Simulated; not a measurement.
# Geometry relaxation, with input and output: AlGa₃N₄ (part 1 of 2)

System: AlGa₃N₄ (Cmc2₁, 16 atoms in the cell).
Method: DFT PBEsol, scalar-relativistic, plane waves, PAW, no spin polarisation.

The structure was built on a prototype by a generator; it need not be a known phase. Figures and captions count atoms from 1; the log counts them from 0 in places.

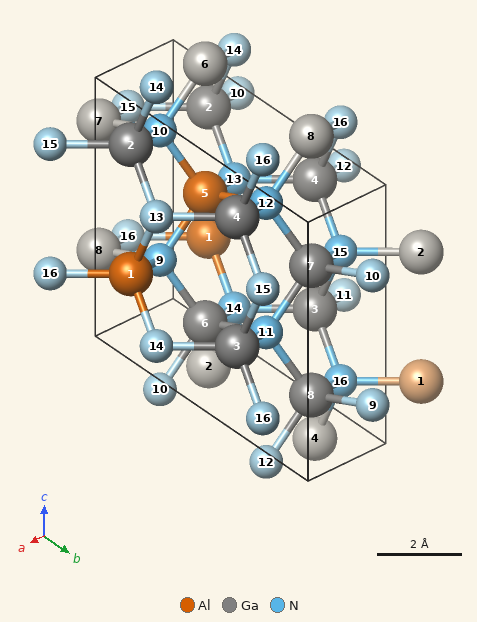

*The input geometry (ball-and-stick view of the cell of the calculation, seen slightly off an axis; neighbours outside the cell are drawn fainter; atoms are numbered from 1 in the order of the input).*

Input file:
```yaml
crystal:
  lattice:
    - [0.0, 0.0, -5.13241064]
    - [3.15932362, 5.47210903, 0.0]
    - [3.15932362, -5.47210903, 0.0]
  atoms:
    - { symbol: Al, position: [0.0, 0.16666667, 0.33333333] }
    - { symbol: Ga, position: [0.0, 0.16666667, 0.83333333] }
    - { symbol: Ga, position: [0.0, 0.66666667, 0.33333333] }
    - { symbol: Ga, position: [0.0, 0.66666667, 0.83333333] }
    - { symbol: Al, position: [0.5, 0.33333333, 0.66666667] }
    - { symbol: Ga, position: [0.5, 0.33333333, 0.16666667] }
    - { symbol: Ga, position: [0.5, 0.83333333, 0.66666667] }
    - { symbol: Ga, position: [0.5, 0.83333333, 0.16666667] }
    - { symbol: "N", position: [0.625, 0.16666667, 0.33333333] }
    - { symbol: "N", position: [0.625, 0.16666667, 0.83333333] }
    - { symbol: "N", position: [0.625, 0.66666667, 0.33333333] }
    - { symbol: "N", position: [0.625, 0.66666667, 0.83333333] }
    - { symbol: "N", position: [0.125, 0.33333333, 0.66666667] }
    - { symbol: "N", position: [0.125, 0.33333333, 0.16666667] }
    - { symbol: "N", position: [0.125, 0.83333333, 0.66666667] }
    - { symbol: "N", position: [0.125, 0.83333333, 0.16666667] }
basis:
  ecutwfc: 420
kpoints:
  mp_grid: { grid: [4, 6, 6] }
hamiltonian:
  xc: pbesol
scf:
  occupations: { method: gaussian, width: 0.1 }
output:
  forces: true
  stress: true
  eigenvalues: true
relax:
  adjacent_minimum: "off"
  f_tol: 0.05
  max_steps: 80
  cell: { stress_tol: 0.5 }
```

Run as:
```bash
dft run input.yaml --threads 4 --pin off --max-ram 10240MiB --backend cpu --events-out ev --progress --plain --runs-dir out
```

What the program printed:
```
Engine: dft, x86_64-unknown-linux-gnu
Pseudopotentials: kind: paw
Pseudopotential: Al, paw, valence charge 3, recommended cutoff 420 eV (normal), Al.paw
Pseudopotential: Ga, paw, valence charge 13, recommended cutoff 420 eV (normal), Ga.paw
Pseudopotential: N, paw, valence charge 5, recommended cutoff 420 eV (normal), N.paw
Functional definition: PBEsol
  exchange = pbesol_x
  correlation = pbesol_c
Crystal: 16 atoms, lattice volume = 177.460 Å³
Basis set: ecut = 420 eV, 3473 PW (Γ), exchange–correlation on 72×90×90 points (8 copies of the dense FFT grid, shifted against one another)
Bands: 78, of which v1, the nominal top of the filled ones, is band 62 counted from 1 (61 counted from 0)
Symmetry: 4 space group operations
Space group: Cmc21 (ITA 36), of the structure as read, at distance tolerance 5.6e-5 Å
k-points: 39 of 144 (time reversal used)
Non-local potential: Al, projectors of the file, l = 0: 2, l = 1: 2, l = 2: 1
Non-local potential: Ga, projectors of the file, l = 0: 2, l = 1: 2, l = 2: 3, l = 3: 1
Non-local potential: N, projectors of the file, l = 0: 2, l = 1: 2, l = 2: 1
PAW form: soft (Blöchl's): semilocal exchange-correlation on the pseudo side does not see the compensation charge
PAW frozen core: Al, regenerated for the run's functional, and the local potential with it (the file was generated under x = pbe(κ = 0.804, μ = 0.2195149727645171), c = pbe(β = 0.06672455060314922))
PAW frozen core: Ga, regenerated for the run's functional, and the local potential with it (the file was generated under x = pbe(κ = 0.804, μ = 0.2195149727645171), c = pbe(β = 0.06672455060314922))
PAW frozen core: N, regenerated for the run's functional, and the local potential with it (the file was generated under x = pbe(κ = 0.804, μ = 0.2195149727645171), c = pbe(β = 0.06672455060314922))
PAW one-centre angular grid: Al, 110 points (default); XC on 64 Gauss nodes
PAW one-centre angular grid: Ga, 590 points (default); XC on 64 Gauss nodes
PAW one-centre angular grid: N, 110 points (default); XC on 64 Gauss nodes
Initial density: superposition of atomic densities (neutral atoms: chi_scale 0, normalization atom), corrected by the library's trained network
Initial wavefunctions: pseudopotential atomic-orbital guess
Functional: x = pbesol(κ = 0.804, μ = 0.12345679012345678), c = pbesol(β = 0.046)
SCF iter   1: F=—  HF=-26548.883902 eV  |F-HF|=—  |Δ(HF+E_count)|=         —  Δρ=1.22e-2  dr2=2.58e-1  ethr=1.77e-3  ⟨swp⟩=6.0  Hψ=11436  notcnv=0  defer=24
preconditioner: auto → Resta (q_TF=auto, 2.570 Å⁻¹)  ε∞=4.7  [insulator: Δε(μ)=2.328 eV  Ē_g=16.160 eV  σ=0.100 eV  W_gap=1.00  n_scr=46 (ndim 8)  ℏωp=31.0 eV  f_vac=0.000  D(μ)=0.00/eV (n_scr^D=0)  ε∞_Penn≈4.7]
SCF iter   2: F=—  HF=-26548.809581 eV  |F-HF|=—  |Δ(HF+E_count)|=   7.43e-2  Δρ=1.88e-3  dr2=6.85e-3  ethr=2.08e-4  ⟨swp⟩=2.0  Hψ=4504  notcnv=0  defer=330
SCF iter   3: F=—  HF=-26548.808445 eV  |F-HF|=—  |Δ(HF+E_count)|=   1.14e-3  Δρ=8.95e-4  dr2=1.44e-3  ethr=5.52e-6  ⟨swp⟩=2.3  Hψ=3853  notcnv=0  defer=330
SCF iter   4: F=—  HF=-26548.808340 eV  |F-HF|=—  |Δ(HF+E_count)|=   1.05e-4  Δρ=2.21e-4  dr2=8.21e-5  ethr=1.16e-6  ⟨swp⟩=3.0  Hψ=5170  notcnv=0  defer=330
SCF iter   5: F=—  HF=-26548.808246 eV  |F-HF|=—  |Δ(HF+E_count)|=   9.35e-5  Δρ=1.13e-4  dr2=1.58e-5  ethr=6.62e-8  ⟨swp⟩=2.0  Hψ=5110  notcnv=0  defer=330
SCF iter   6: F=—  HF=-26548.808042 eV  |F-HF|=—  |Δ(HF+E_count)|=   2.04e-4  Δρ=2.87e-5  dr2=1.51e-6  ethr=1.27e-8  ⟨swp⟩=2.3  Hψ=5210  notcnv=0  defer=330
SCF iter   7: F=—  HF=-26548.808042 eV  |F-HF|=—  |Δ(HF+E_count)|=   9.81e-8  Δρ=1.12e-5  dr2=1.97e-7  ethr=1.22e-9  ⟨swp⟩=2.0  Hψ=3981  notcnv=0  defer=330
SCF iter   8: F=-26548.808042 eV  HF=-26548.808042 eV  |F-HF|=7.00e-9  |Δ(HF+E_count)|=  5.64e-10  Δρ=2.62e-6  dr2=1.09e-8  ethr=8.06e-11  ⟨swp⟩=10.6  Hψ=12173  notcnv=0
SCF 1 converged in 8 iterations: F = -26548.808042 eV  dr2 = 1.09e-8
  greatest PAW one-centre occupation: 0.995 electrons in one spin orbital (limit 2), on the Ga atom at site 3 (counted from 0), in its partial waves of l = 2
relax step   1: F+E_penalty+E_count = -26548.80804206 eV  Δ(F+E_penalty+E_count) = +0.000e0 eV  max|allowed force component| = 8.044e-1 eV/Å  Δτ_max = 0.0000 Å  P = +1.171 GPa  Ω = 177.460 Å³  (8 SCF iters, dr2 threshold 1.00e-7 eV, accepted)
Crystal: 16 atoms, lattice volume = 178.071 Å³
Basis set: ecut = 420 eV, 3497 PW (Γ), exchange–correlation on 72×90×90 points (8 copies of the dense FFT grid, shifted against one another)
Initial density: handed on by an earlier stage of this run
Initial wavefunctions: those handed on with the density
iter 1 solved again at ethr=1.31e-5 eV; its pass at ethr=3.10e-3 eV (dr2=1.62e-2 eV) is discarded
SCF iter   1: F=—  HF=-26548.916203 eV  |F-HF|=—  |Δ(HF+E_count)|=         —  Δρ=2.87e-3  dr2=1.71e-2  ethr=1.31e-5  ⟨swp⟩=1.8  Hψ=10319  notcnv=0
preconditioner: auto → Resta (q_TF=auto, 2.569 Å⁻¹)  ε∞=4.7  [insulator: Δε(μ)=2.388 eV  Ē_g=16.143 eV  σ=0.100 eV  W_gap=1.00  n_scr=46 (ndim 8)  ℏωp=31.0 eV  f_vac=0.000  D(μ)=0.00/eV (n_scr^D=0)  ε∞_Penn≈4.7]
SCF iter   2: F=—  HF=-26548.911807 eV  |F-HF|=—  |Δ(HF+E_count)|=   4.40e-3  Δρ=1.39e-3  dr2=4.03e-3  ethr=1.31e-5  ⟨swp⟩=2.0  Hψ=3651  notcnv=0
SCF iter   3: F=—  HF=-26548.910591 eV  |F-HF|=—  |Δ(HF+E_count)|=   1.22e-3  Δρ=3.69e-4  dr2=2.49e-4  ethr=3.25e-6  ⟨swp⟩=2.0  Hψ=3977  notcnv=0
SCF iter   4: F=—  HF=-26548.910348 eV  |F-HF|=—  |Δ(HF+E_count)|=   2.43e-4  Δρ=9.51e-5  dr2=1.81e-5  ethr=2.00e-7  ⟨swp⟩=2.3  Hψ=4933  notcnv=0
SCF iter   5: F=—  HF=-26548.910346 eV  |F-HF|=—  |Δ(HF+E_count)|=   2.02e-6  Δρ=4.99e-5  dr2=3.99e-6  ethr=1.46e-8  ⟨swp⟩=2.0  Hψ=5328  notcnv=0
SCF iter   6: F=-26548.910344 eV  HF=-26548.910344 eV  |F-HF|=4.41e-8  |Δ(HF+E_count)|=   1.17e-6  Δρ=1.29e-5  dr2=2.63e-7  ethr=1.29e-9  ⟨swp⟩=8.7  Hψ=14594  notcnv=0
SCF 2 converged in 6 iterations: F = -26548.910344 eV  dr2 = 2.63e-7
  greatest PAW one-centre occupation: 0.995 electrons in one spin orbital (limit 2), on the Ga atom at site 1 (counted from 0), in its partial waves of l = 2
relax step   2: F+E_penalty+E_count = -26548.91034442 eV  Δ(F+E_penalty+E_count) = -1.023e-1 eV  max|allowed force component| = 4.064e-1 eV/Å  Δτ_max = 0.0277 Å  P = +0.291 GPa  Ω = 178.071 Å³  energy of the carried Pulay correction = -2.016e-3 eV  (6 SCF iters, dr2 threshold 1.60e-6 eV, accepted)
Crystal: 16 atoms, lattice volume = 178.089 Å³
iter 1 solved again at ethr=1.26e-5 eV; its pass at ethr=3.10e-3 eV (dr2=1.56e-2 eV) is discarded
SCF iter   1: F=—  HF=-26548.949825 eV  |F-HF|=—  |Δ(HF+E_count)|=         —  Δρ=2.47e-3  dr2=1.67e-2  ethr=1.26e-5  ⟨swp⟩=1.8  Hψ=10350  notcnv=0
preconditioner: auto → Resta (q_TF=auto, 2.569 Å⁻¹)  ε∞=4.7  [insulator: Δε(μ)=2.399 eV  Ē_g=16.134 eV  σ=0.100 eV  W_gap=1.00  n_scr=46 (ndim 8)  ℏωp=31.0 eV  f_vac=0.000  D(μ)=0.00/eV (n_scr^D=0)  ε∞_Penn≈4.7]
SCF iter   2: F=—  HF=-26548.945431 eV  |F-HF|=—  |Δ(HF+E_count)|=   4.39e-3  Δρ=1.25e-3  dr2=4.27e-3  ethr=1.26e-5  ⟨swp⟩=2.0  Hψ=3528  notcnv=0
SCF iter   3: F=—  HF=-26548.944081 eV  |F-HF|=—  |Δ(HF+E_count)|=   1.35e-3  Δρ=3.71e-4  dr2=2.27e-4  ethr=3.45e-6  ⟨swp⟩=2.0  Hψ=3977  notcnv=0
SCF iter   4: F=—  HF=-26548.943875 eV  |F-HF|=—  |Δ(HF+E_count)|=   2.06e-4  Δρ=8.93e-5  dr2=1.46e-5  ethr=1.83e-7  ⟨swp⟩=2.0  Hψ=5349  notcnv=0
SCF iter   5: F=—  HF=-26548.943873 eV  |F-HF|=—  |Δ(HF+E_count)|=   2.53e-6  Δρ=4.19e-5  dr2=2.91e-6  ethr=1.29e-9  ⟨swp⟩=9.1  Hψ=14886  notcnv=0
SCF iter   6: F=-26548.943872 eV  HF=-26548.943872 eV  |F-HF|=1.90e-8  |Δ(HF+E_count)|=   8.46e-7  Δρ=1.12e-5  dr2=2.00e-7  ethr=1.29e-9  ⟨swp⟩=5.0  Hψ=11892  notcnv=0
SCF 3 converged in 6 iterations: F = -26548.943872 eV  dr2 = 2.00e-7
  greatest PAW one-centre occupation: 0.995 electrons in one spin orbital (limit 2), on the Ga atom at site 6 (counted from 0), in its partial waves of l = 2
relax step   3: F+E_penalty+E_count = -26548.94387205 eV  Δ(F+E_penalty+E_count) = -3.353e-2 eV  max|allowed force component| = 5.745e-2 eV/Å  Δτ_max = 0.0242 Å  P = +0.197 GPa  Ω = 178.089 Å³  energy of the carried Pulay correction = -2.077e-3 eV  (6 SCF iters, dr2 threshold 1.60e-6 eV, accepted)
Crystal: 16 atoms, lattice volume = 178.263 Å³
iter 1 solved again at ethr=4.06e-7 eV; its pass at ethr=3.10e-3 eV (dr2=5.04e-4 eV) is discarded
SCF iter   1: F=—  HF=-26548.944344 eV  |F-HF|=—  |Δ(HF+E_count)|=         —  Δρ=6.43e-4  dr2=5.26e-4  ethr=4.06e-7  ⟨swp⟩=2.9  Hψ=12640  notcnv=0
preconditioner: auto → Resta (q_TF=auto, 2.568 Å⁻¹)  ε∞=4.7  [insulator: Δε(μ)=2.398 eV  Ē_g=16.139 eV  σ=0.100 eV  W_gap=1.00  n_scr=46 (ndim 8)  ℏωp=31.0 eV  f_vac=0.000  D(μ)=0.00/eV (n_scr^D=0)  ε∞_Penn≈4.7]
SCF iter   2: F=—  HF=-26548.944222 eV  |F-HF|=—  |Δ(HF+E_count)|=   1.22e-4  Δρ=3.22e-4  dr2=1.37e-4  ethr=4.06e-7  ⟨swp⟩=2.2  Hψ=3986  notcnv=0
SCF iter   3: F=—  HF=-26548.944066 eV  |F-HF|=—  |Δ(HF+E_count)|=   1.56e-4  Δρ=6.48e-5  dr2=8.14e-6  ethr=1.11e-7  ⟨swp⟩=3.0  Hψ=5443  notcnv=0
SCF iter   4: F=—  HF=-26548.944064 eV  |F-HF|=—  |Δ(HF+E_count)|=   1.76e-6  Δρ=2.28e-5  dr2=9.28e-7  ethr=6.57e-9  ⟨swp⟩=2.0  Hψ=5191  notcnv=0
SCF iter   5: F=-26548.944064 eV  HF=-26548.944064 eV  |F-HF|=2.16e-7  |Δ(HF+E_count)|=   1.56e-7  Δρ=1.04e-5  dr2=1.18e-7  ethr=1.66e-10  ⟨swp⟩=7.4  Hψ=13750  notcnv=0
SCF 4 converged in 5 iterations: F = -26548.944064 eV  dr2 = 1.18e-7
  greatest PAW one-centre occupation: 0.995 electrons in one spin orbital (limit 2), on the Ga atom at site 2 (counted from 0), in its partial waves of l = 2
relax step   4: F+E_penalty+E_count = -26548.94406382 eV  Δ(F+E_penalty+E_count) = -1.918e-4 eV  max|allowed force component| = 2.058e-2 eV/Å  Δτ_max = 0.0053 Å  P = +0.002 GPa  Ω = 178.263 Å³  energy of the carried Pulay correction = -2.649e-3 eV  (5 SCF iters, dr2 threshold 2.06e-7 eV, accepted)
Initial wavefunctions: pseudopotential atomic-orbital guess (no wavefunctions were taken with the density)
iter 1 solved again at ethr=4.51e-8 eV; its pass at ethr=3.10e-3 eV (dr2=5.60e-5 eV) is discarded
SCF iter   1: F=—  HF=-26548.946858 eV  |F-HF|=—  |Δ(HF+E_count)|=         —  Δρ=1.47e-4  dr2=1.25e-6  ethr=4.51e-8  ⟨swp⟩=3.1  Hψ=20319  notcnv=0
preconditioner: auto → Resta (q_TF=auto, 2.568 Å⁻¹)  ε∞=4.7  [insulator: Δε(μ)=2.400 eV  Ē_g=16.138 eV  σ=0.100 eV  W_gap=1.00  n_scr=46 (ndim 8)  ℏωp=31.0 eV  f_vac=0.000  D(μ)=0.00/eV (n_scr^D=0)  ε∞_Penn≈4.7]
SCF iter   2: F=—  HF=-26548.946827 eV  |F-HF|=—  |Δ(HF+E_count)|=   3.09e-5  Δρ=7.39e-5  dr2=2.85e-7  ethr=1.01e-9  ⟨swp⟩=2.1  Hψ=5304  notcnv=0
SCF iter   3: F=—  HF=-26548.946855 eV  |F-HF|=—  |Δ(HF+E_count)|=   2.83e-5  Δρ=1.31e-5  dr2=2.55e-8  ethr=2.30e-10  ⟨swp⟩=2.0  Hψ=5221  notcnv=0
SCF iter   4: F=-26548.946856 eV  HF=-26548.946856 eV  |F-HF|=2.66e-10  |Δ(HF+E_count)|=   8.07e-7  Δρ=1.11e-6  dr2=1.60e-9  ethr=1.29e-11  ⟨swp⟩=6.5  Hψ=11733  notcnv=0
SCF 5 converged in 4 iterations: F = -26548.946856 eV  dr2 = 1.60e-9
relax step   5: F+E_penalty+E_count = -26548.94685626 eV  Δ(F+E_penalty+E_count) = -2.792e-3 eV  max|allowed force component| = 2.058e-2 eV/Å  Δτ_max = 0.0000 Å  P = +0.025 GPa  Ω = 178.263 Å³  stress off target by 1.01e-1 GPa  SCF on the basis re-selected at this cell (its energy is not comparable with the rows above)  (4 SCF iters)
```

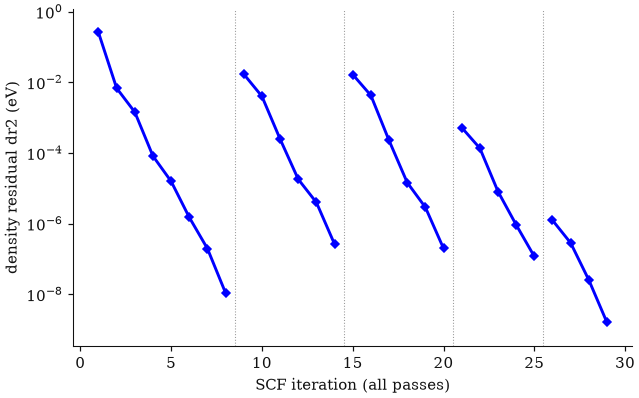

*Convergence of the self-consistent field: density residual dr2 against the SCF iteration. The dotted lines part the SCF passes of the relaxation: geometry steps, rejected trials and re-solves on a re-selected basis.*

The 5 passes take 4 to 8 iterations each, 29 in all.

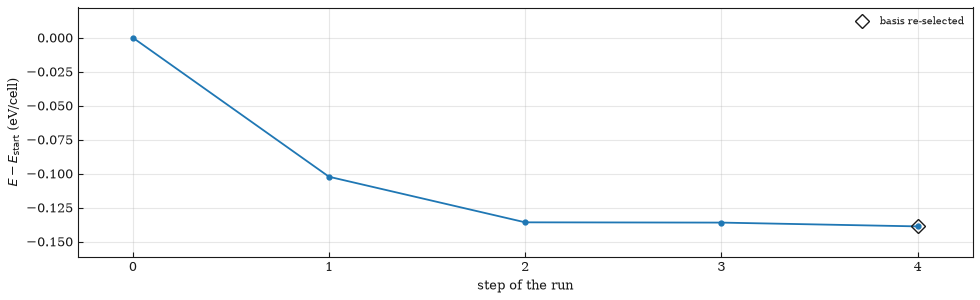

*Progress of the relaxation, step by step (the first geometry is step 0 here and step 1 in the log).*

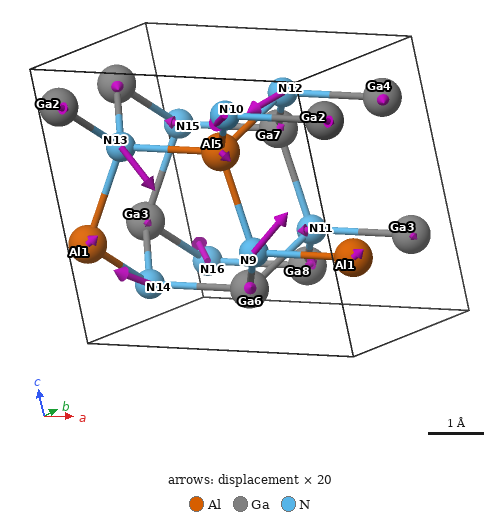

*The starting structure with the displacements as pink arrows, magnified 20 times (ball-and-stick view of the cell of the calculation, seen slightly off an axis).*

The energy falls by 0.136 eV per cell of the calculation in 3 geometry steps. Largest force component: 0.8 eV/Å at the start, 0.021 eV/Å at the end. Pressure: 1.17 GPa at the start and 0.02 GPa at the end. The largest moves relative to the cell, 0.051 Å, are those of N9 and N13. Largest moves by element: N 0.051 Å, Al 0.013 Å, Ga 0.013 Å. The drawn cell changes as follows: a 5.132 → 5.139 Å (+0.1 %), b 6.319 → 6.329 Å (+0.2 %), c 6.319 → 6.328 Å (+0.2 %); the volume changes by +0.5 %. Distances before and after: Al1–N14 1.934 → 1.895 Å, Al1–N13 1.934 → 1.900 Å, Ga2–N10 1.925 → 1.956 Å, Ga3–N11 1.925 → 1.947 Å. Among the angles that change: Ga2–N13–Ga4 109.6° → 107.1°, Al5–N10–Ga6 109.6° → 111.8°, N13–Ga2–N14 109.6° → 111.8°. The space group stays Cmc2_1 (No. 36). A last SCF at the same geometry on a re-selected plane-wave basis shifts the energy by −2.8 meV per cell of the calculation. (Atoms are counted from 1 in the order of the input.)

```
basis re-selected at this cell: Δ(F+E_penalty+E_count) = -2.792e-3 eV, ΔP = +0.023 GPa vs the last step (what re-selecting the basis moved, of the pressure what is left beyond the Pulay correction that the steps carried, after the strain that the cell walked since its last selection, with what the two solves' SCF thresholds leave and, on support functions, any second-order correction that the steps lacked; it is no measure of the basis error at this ecutwfc). This SCF's stress stands 1.01e-1 GPa from its target on what of the cell is left free (relax.cell.stress_tol is 5.00e-1 GPa) and its largest allowed force component is 2.06e-2 eV/Å (relax.f_tol is 5.00e-2 eV/Å): within both
SCF converged after 4 iterations
Free energy (F): -26548.946856 eV
Harris-Foulkes:  -26548.946856 eV  (|F-HF|=2.66e-10)
Internal energy: -26548.946856 eV  (E = F + TS)
E sigma→0 (E₀):  -26548.946856 eV
Fermi energy:    10.193807 eV
--- Per-component energies (eV) ---
  E_band       = -36.622492
  E_kinetic    = 1797.952574
  E_local      = -13223.071030  (includes V_loc(G=0)·N_el)
  E_nonlocal   = 2964.728690
  E_hartree    = 6056.075978
  E_xc         = -967.534142
  E_vxc        = -1018.160586  (∫ρ·V_xc dr)
  E_paw        = -13611.900414  (= ΣΔE_a)
  E_vpaw       = -2670.224602  (= ΣTr[D̂ρ^β])
  E_aug_tail   = 0.000315  (compensation charges beyond the density's cutoff)
  E_ewald      = -9570.639764
  E_core_change = 5.440936  (= ΣΔE_core)
  E_smearing   = -0.000000  (= −TS)
  E_closure    = -0.000000  (closes the sum)
  Σ components = -26548.946856   (vs F -26548.946856, Δ=0.00e0)
```

Cost: a run of the PBEsol cell relaxation behind this (16 atoms in its input) needed 52 s (wall time) on 4 threads of Intel Xeon Platinum 8375C (Ice Lake), with a peak memory of 0.88 GiB. The host was shared, and the program was a development build.
